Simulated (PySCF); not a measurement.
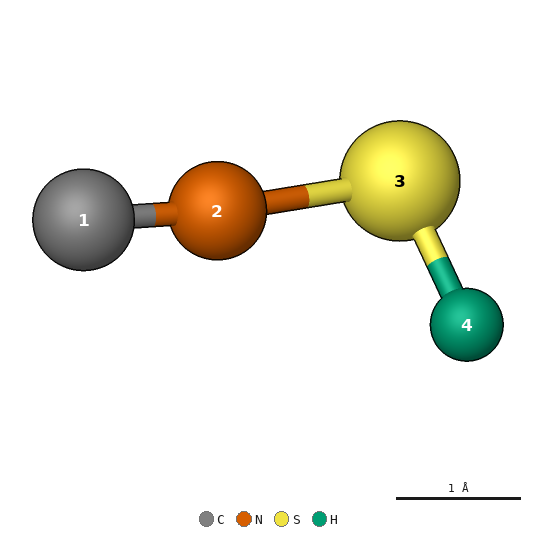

Atoms carry their numbers in the input. The computed structure is the end point of a PBE0-D3(BJ)/def2-SVP optimisation. No frequency run is at hand to confirm it as a minimum.

### How are the neighbours of atom 2 arranged?

N2 has 2 neighbours (C1 at 1.18, S3 at 1.66 Å); the arrangement is linear.

### What is the geometry at S3?

S3 has 2 neighbours (N2 at 1.66, H4 at 1.35 Å); the arrangement is bent.

The PBE0-D3(BJ)/def2-SVP geometry optimisation behind this (4 atoms in its input) took 5.5 s of wall time on one thread of Intel Xeon Platinum 8488C, with a peak memory of 0.27 GiB. The host was shared with other jobs.
